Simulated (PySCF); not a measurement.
# CH8AsB: NMR shifts, electronic excitations and K edges in gas and solvents

Aim: compute the NMR shifts, electronic excitations and K edges of CH8AsB (`C[BH2-][AsH3+]`), and see what a dielectric continuum does where one was used.

Programs: PySCF 2.14.0, with density-fitted response routines of our own. Each step states its level of theory. These are calculated values for one molecule, in the gas phase or a continuum, unless marked as measured. Atoms count from 0, in the outputs and in this text.

## (1) The starting structure

11 atoms, charge 0, multiplicity 1; geometry from: GFN2-xTB.

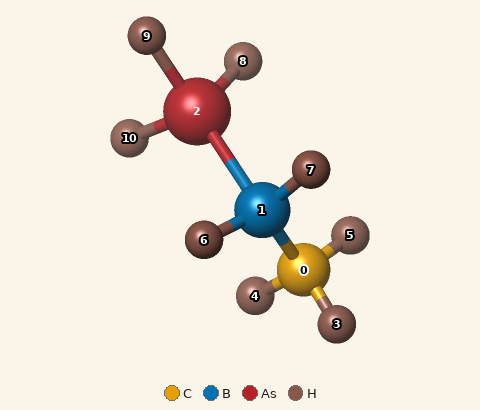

The starting geometry (carbon amber, boron blue, arsenic red, hydrogen brown), atoms numbered.

## (2) Relaxing the molecule at PBE0-D3(BJ)/def2-SVP

The job: settings as JSON, then the geometry in Å.

```
{"job": {"xc": "PBE0", "basis": "def2-SVP", "d3": "d3bj", "grid": 1, "kind": "geom"}, "charge": 0, "multiplicity": 1}
C     -1.452406     0.346460    -0.286646
B     -0.509960    -0.510408     0.707334
As     1.481865    -0.103954    -0.067189
H     -2.496429     0.269244     0.007754
H     -1.203235     1.410983    -0.282406
H     -1.390117     0.001943    -1.321894
H     -0.407962    -0.105528     1.821299
H     -0.584713    -1.693245     0.622240
H      1.810847    -0.317306    -1.503595
H      2.809853    -0.604178     0.392233
H      1.947682     1.308658    -0.115093
```

Log:

```text
step   0  E = -2302.92514356  max force = 0.015106
step   1  E = -2302.93041013  max force = 0.010310
step   2  E = -2302.93082902  max force = 0.003439
step   3  E = -2302.93093540  max force = 0.001119
step   4  E = -2302.93098638  max force = 0.001410
step   5  E = -2302.93101693  max force = 0.001372
step   6  E = -2302.93103295  max force = 0.000781
step   7  E = -2302.93103718  max force = 0.000211
optimisation converged
```

It took 67 s on 1 thread, shared host.

Step by step:

```
step  energy from step 0 (eV)  largest force component (eV/Å)
   0                   0.0000                          0.7768
   1                  -0.1433                          0.5302
   2                  -0.1547                          0.1768
   3                  -0.1576                          0.0575
   4                  -0.1590                          0.0725
   5                  -0.1598                          0.0706
   6                  -0.1603                          0.0402
   7                  -0.1604                          0.0109
```

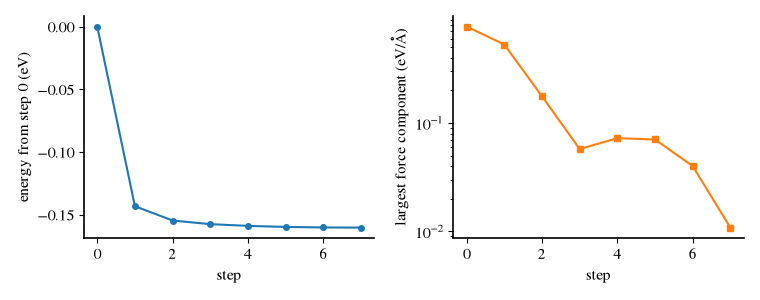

Energy and force, step by step.

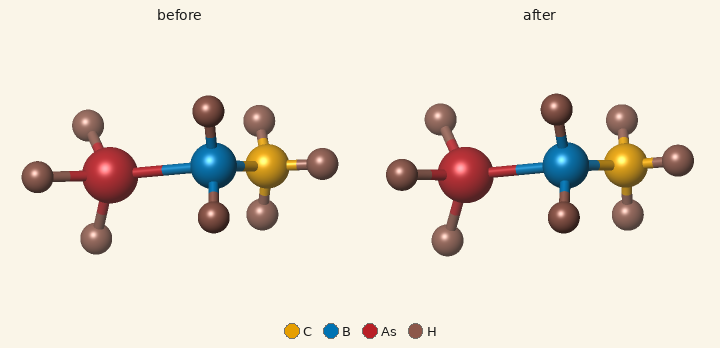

The geometry before (left) and after (right).

Close pairs (by a distance rule), those that changed most:

| bond | before (Å) | after (Å) | change (Å) |
| --- | --- | --- | --- |
| B1–As2 | 2.175 | 2.090 | -0.085 |
| B1–H7 | 1.188 | 1.226 | +0.038 |
| B1–H6 | 1.190 | 1.226 | +0.036 |
| As2–H10 | 1.488 | 1.513 | +0.025 |
| As2–H8 | 1.489 | 1.513 | +0.024 |
| As2–H9 | 1.492 | 1.509 | +0.017 |
| C0–H3 | 1.087 | 1.104 | +0.016 |
| C0–H5 | 1.093 | 1.103 | +0.010 |

The next job starts from the end point, and lists it.

| at the end point | value |
| --- | --- |
| point group (found at 0.08 Å tolerance) | Cs |
| rotational constants (GHz, main isotopes) | 20.820, 3.301, 3.068 |
| dipole moment (D) | 3.64 |

## (3) NMR shieldings: PBE0/pcSseg-1 in chloroform

The job: settings as JSON, then the geometry in Å.

```
{"job": {"kind": "nmr", "xc": "PBE0", "basis": "pcSseg-1", "solvent": "chloroform", "pop": true}, "charge": 0, "multiplicity": 1}
C     -1.494063     0.365828    -0.293347
B     -0.432408    -0.436522     0.609266
As     1.497122    -0.060716    -0.100492
H     -2.500517     0.154404     0.106864
H     -1.373904     1.461625    -0.263931
H     -1.510394     0.055809    -1.351471
H     -0.290808    -0.057786     1.766497
H     -0.436789    -1.658808     0.515651
H      1.861181    -0.425296    -1.522825
H      2.638249    -0.748192     0.608347
H      2.044089     1.349645    -0.096457
```

With the program's defaults for keys left out, this is: GIAO PBE0/pcSseg-1 NMR shielding, non-relativistic, IEF-PCM chloroform.

Log:

```text
coarse grid: 37472 points
cycle   1  E = -2302.9371429170  dE = -8.726e-01  |g| = 8.216e-01  |ddm| = 2.770e+00
cycle   2  E = -2302.9173528363  dE =  1.979e-02  |g| = 7.539e-01  |ddm| = 1.040e+00
cycle   3  E = -2303.0073578799  dE = -9.001e-02  |g| = 9.336e-02  |ddm| = 6.356e-01
cycle   4  E = -2303.0092434195  dE = -1.886e-03  |g| = 2.279e-02  |ddm| = 8.654e-02
cycle   5  E = -2303.0093538300  dE = -1.104e-04  |g| = 3.656e-03  |ddm| = 1.753e-02
cycle   6  E = -2303.0093565883  dE = -2.758e-06  |g| = 6.255e-04  |ddm| = 3.969e-03
final grid: 78472 points
cycle   7  E = -2303.0093658153  dE = -5.003e-08  |g| = 6.830e-04  |ddm| = 1.761e-03
cycle   8  E = -2303.0093658167  dE = -1.477e-09  |g| = 8.226e-04  |ddm| = 1.355e-03
cycle   9  E = -2303.0093658896  dE = -7.289e-08  |g| = 4.390e-05  |ddm| = 6.051e-04
cycle  10  E = -2303.0093658903  dE = -6.585e-10  |g| = 2.135e-06  |ddm| = 6.577e-05
converged SCF energy = -2303.0093658903

GIAO shielding tensors (ppm)
atom      isotropic    diamagn.    paramagn.     s11        s22        s33       span
  0 C      187.524     247.877     -60.354    184.105    188.469    189.998      5.893
  1 B      131.525     185.147     -53.622    113.059    138.121    143.394     30.335
  2 As    1646.962    2878.143   -1231.180   1581.044   1602.062   1757.780    176.736
  3 H       30.929      28.578       2.350     26.380     27.700     38.705     12.325
  4 H       31.347      30.121       1.227     26.876     29.611     37.555     10.679
  5 H       31.344      30.110       1.234     26.882     29.578     37.572     10.690
  6 H       29.394      28.710       0.685     25.086     29.228     33.869      8.783
  7 H       29.397      28.714       0.683     25.069     29.240     33.883      8.814
  8 H       27.110      28.387      -1.276     21.021     21.198     39.112     18.091
  9 H       26.968      27.896      -0.929     20.702     20.740     39.460     18.757
 10 H       27.104      28.373      -1.269     21.013     21.168     39.131     18.118
```

Run time: 25 s. Hardware: 1 thread, shared host.

The references, computed at this level on geometries of the same kind, shield at (ppm): 1H TMS 31.25, 13C TMS 185.2, 11B BF3·OEt2 101.2, 75As AsH3 1914. Their shielding less the atom's gives the shift. The references are single molecules in the same continuum. Shifts against hydride references such as AlH4− lie on their own scale. Atoms listed in one row are averaged.

| atoms | environment | σ (ppm) | δ (ppm) |
| --- | --- | --- | --- |
| C0 | methyl carbon bonded to B | 187.5 | -2.4 |
| H8, H9, H10 | hydrogen on an arsenic bonded to B | 27.06 | 4.19 |
| H6, H7 | hydrogen on a boron bonded to C, As | 29.40 | 1.85 |
| H3, H4, H5 | hydrogen on a methyl carbon bonded to B | 31.21 | 0.04 |
| B1 | boron bonded to C, As, 2 H | 131.5 | -30.3 |
| As2 | arsenic bonded to B, 3 H | 1647 | 267 |

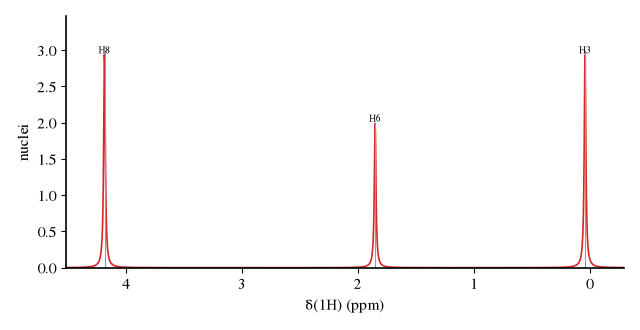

1H lines at the computed shifts, without couplings. Lines are broadened to a width of 0.02 ppm (Lorentzian).

Charges from the same density, by scheme (e):

```csv
atoms,Mulliken,IAO,Hirshfeld,ESP fit
C0,-0.51,-0.54,-0.21,-0.51
B1,-0.03,-0.39,-0.07,0.33
As2,-0.01,0.57,0.36,0.32
```

IAO charges:

| atom | value (e) |
| --- | --- |
| C0 | -0.54 |
| B1 | -0.39 |
| As2 | 0.57 |
| H3 | 0.14 |
| H4 | 0.12 |
| H5 | 0.12 |
| H6 | -0.02 |
| H7 | -0.02 |
| H8 | 0.00 |
| H9 | 0.01 |
| H10 | 0.00 |

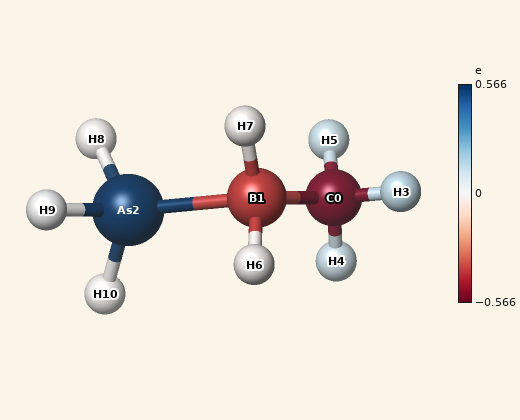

IAO charges, as colours on the atoms.

Mayer bond orders: C0–B1 0.99, B1–As2 0.70.

## (4) Nuclear shieldings: PBE0/pcSseg-1 in tetrahydrofuran

The job, as its differences from that of step 3:

```diff
@@ -1,2 +1,2 @@
-{"job": {"kind": "nmr", "xc": "PBE0", "basis": "pcSseg-1", "solvent": "chloroform", "pop": true}, "charge": 0, "multiplicity": 1}
+{"job": {"kind": "nmr", "xc": "PBE0", "basis": "pcSseg-1", "solvent": "tetrahydrofuran", "pop": false}, "charge": 0, "multiplicity": 1}
 C     -1.494063     0.365828    -0.293347
```

Level: GIAO PBE0/pcSseg-1 NMR shielding, non-relativistic, IEF-PCM tetrahydrofuran.

Log:

```text
coarse grid: 37472 points
cycle   1  E = -2302.9387641617  dE = -8.741e-01  |g| = 8.208e-01  |ddm| = 2.770e+00
cycle   2  E = -2302.9200174760  dE =  1.875e-02  |g| = 7.508e-01  |ddm| = 1.027e+00
cycle   3  E = -2303.0083583742  dE = -8.834e-02  |g| = 9.229e-02  |ddm| = 6.261e-01
cycle   4  E = -2303.0101755668  dE = -1.817e-03  |g| = 2.229e-02  |ddm| = 8.448e-02
cycle   5  E = -2303.0102818845  dE = -1.063e-04  |g| = 3.523e-03  |ddm| = 1.703e-02
cycle   6  E = -2303.0102844509  dE = -2.566e-06  |g| = 6.065e-04  |ddm| = 3.830e-03
final grid: 78472 points
cycle   7  E = -2303.0102936494  dE = -4.633e-08  |g| = 6.687e-04  |ddm| = 1.720e-03
cycle   8  E = -2303.0102936505  dE = -1.051e-09  |g| = 8.041e-04  |ddm| = 1.314e-03
cycle   9  E = -2303.0102937192  dE = -6.873e-08  |g| = 4.168e-05  |ddm| = 5.867e-04
cycle  10  E = -2303.0102937198  dE = -5.848e-10  |g| = 2.153e-06  |ddm| = 6.339e-05
converged SCF energy = -2303.0102937198

GIAO shielding tensors (ppm)
atom      isotropic    diamagn.    paramagn.     s11        s22        s33       span
  0 C      187.660     247.890     -60.230    184.199    188.574    190.208      6.010
  1 B      131.814     185.131     -53.317    113.591    138.182    143.670     30.080
  2 As    1647.009    2878.056   -1231.047   1582.171   1602.410   1756.445    174.274
  3 H       30.968      28.610       2.358     26.410     27.755     38.740     12.330
  4 H       31.339      30.118       1.221     26.863     29.600     37.554     10.691
  5 H       31.337      30.108       1.229     26.870     29.568     37.572     10.702
  6 H       29.452      28.783       0.669     25.158     29.297     33.900      8.742
  7 H       29.455      28.788       0.667     25.141     29.310     33.914      8.773
  8 H       27.064      28.308      -1.244     20.966     21.140     39.086     18.120
  9 H       26.932      27.823      -0.891     20.646     20.702     39.447     18.801
 10 H       27.057      28.294      -1.237     20.959     21.109     39.104     18.144
```

It took 19 s on 1 thread, shared host.

This run: δ C0 -2.4, B1 -30.6, As2 268, H8 4.23, H6 1.79 ppm (means over like atoms).

## (5) Excited states and response: wB97X-D/def2-SVPD

The job, as its differences from that of step 4:

```diff
@@ -1,2 +1,2 @@
-{"job": {"kind": "nmr", "xc": "PBE0", "basis": "pcSseg-1", "solvent": "tetrahydrofuran", "pop": false}, "charge": 0, "multiplicity": 1}
+{"job": {"kind": "uv", "xc": "wB97X-D", "basis": "def2-SVPD", "dynamic": true, "nstates": 6, "ntriplets": 0}, "charge": 0, "multiplicity": 1}
 C     -1.494063     0.365828    -0.293347
```

Method: TDDFT wB97X-D/def2-SVPD, vertical, gas phase, core orbitals frozen in the response.

Log:

```text
coarse grid: 37472 points
cycle   1  E = -2303.2983249856  dE = -7.510e-01  |g| = 3.801e-01  |ddm| = 3.860e+00
cycle   2  E = -2303.3199337559  dE = -2.161e-02  |g| = 3.133e-01  |ddm| = 1.078e+00
cycle   3  E = -2303.3397405801  dE = -1.981e-02  |g| = 2.348e-02  |ddm| = 4.898e-01
cycle   4  E = -2303.3399220720  dE = -1.815e-04  |g| = 9.422e-03  |ddm| = 9.166e-02
cycle   5  E = -2303.3399534849  dE = -3.141e-05  |g| = 1.896e-03  |ddm| = 2.655e-02
cycle   6  E = -2303.3399550924  dE = -1.607e-06  |g| = 4.999e-04  |ddm| = 6.873e-03
final grid: 78472 points
cycle   7  E = -2303.3399770082  dE = -8.808e-07  |g| = 6.775e-04  |ddm| = 8.499e-03
cycle   8  E = -2303.3399770609  dE = -5.274e-08  |g| = 5.780e-04  |ddm| = 2.776e-03
cycle   9  E = -2303.3399770973  dE = -3.635e-08  |g| = 4.385e-05  |ddm| = 9.268e-04
cycle  10  E = -2303.3399770988  dE = -1.553e-09  |g| = 1.821e-05  |ddm| = 2.337e-04
cycle  11  E = -2303.3399770990  dE = -2.083e-10  |g| = 4.681e-06  |ddm| = 7.848e-05
converged SCF energy = -2303.3399770990

Static polarisability (au): isotropic 65.278, principal 56.754 60.155 78.923

Singlet excitations
state   eV       nm        f      main configurations
  1   7.3990    167.6   0.01478   H-1->L+1 0.85
  2   7.4459    166.5   0.09106   H-1->L 0.80, H->L+2 0.11
  3   7.5124    165.0   0.00531   H->L+1 0.96
  4   7.5721    163.7   0.00270   H->L 0.80, H-1->L+2 0.13
  5   7.6536    162.0   0.02528   H-1->L+2 0.76, H->L 0.15
  6   7.9111    156.7   0.01231   H->L+2 0.55, H-1->L+3 0.25
```

It took 31 s on 1 thread, shared host.

The orbitals next to the gap, with their largest atomic shares:

| orbital | eV | atoms |
| --- | --- | --- |
| HOMO−3 | -12.58 | C0 40 %, H3 18 %, H5 11 % |
| HOMO−2 | -10.40 | C0 40 %, B1 28 %, As2 8 % |
| HOMO−1 | -10.02 | As2 27 %, B1 25 %, C0 11 % |
| HOMO | -9.97 | B1 35 %, H7 19 %, H6 18 % |
| LUMO | 1.58 | As2 36 %, H9 16 %, H10 14 % |
| LUMO+1 | 1.92 | As2 39 %, B1 13 %, H8 12 % |
| LUMO+2 | 2.13 | As2 47 %, H8 17 %, H10 17 % |

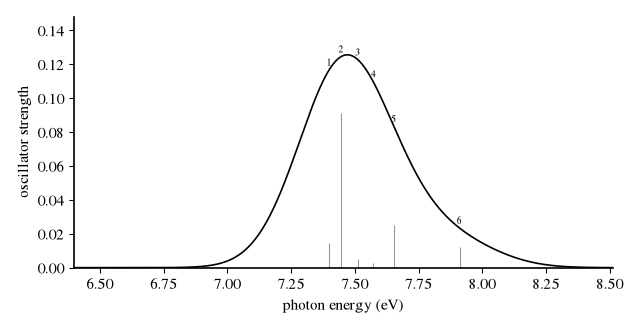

Absorption spectrum from the 6 singlet states computed; above the last one it falls off for lack of states. Lines are broadened to a width of 0.40 eV (Gaussian).

Further results of this job:

```
           property  computed
  dipole moment (D)      3.62
polarisability (Å³)      9.67
 HOMO–LUMO gap (eV)     11.55
      −ε(HOMO) (eV)      9.97
C6 with itself (au)      1512
```

(Part 1 of 2 ends here.)
